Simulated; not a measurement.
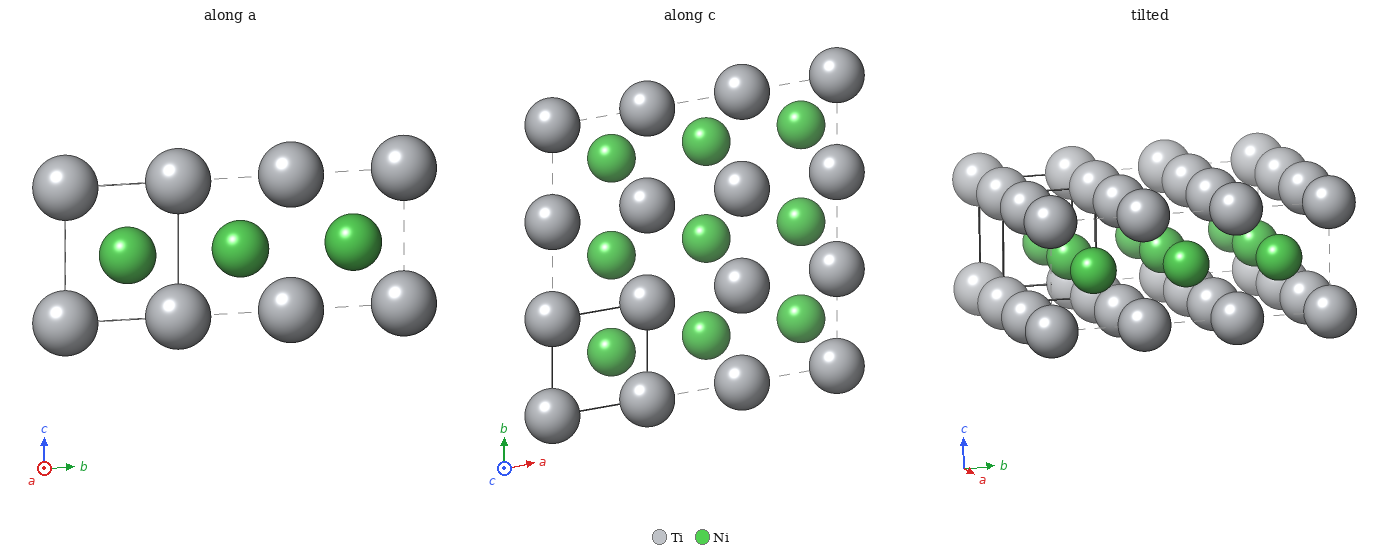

We look at a spheres-only model of the crystal along the a axis, along the c axis and slightly off an axis. One simulation cell is drawn solid; the view covers 3×3×1 cells.

Characterise what is shown.

The material is TiNi. The atoms as placed leave only P1. The atoms show no order inside the cell. One cell contains 1 Ti, 1 Ni, 2 atoms in all.

The picture shows a made-up disordered cell; the geometry isn't optimised. It was run through an electronic-structure code as a DFT input.

At this level of theory the cell isn't at rest (force components up to 0.8 eV/Å), so its distances can differ from those at equilibrium, the more so the softer the solid.

The run behind this (2 atoms in its input) took 11 s on 2 threads (processor not recorded). The program was a development build.
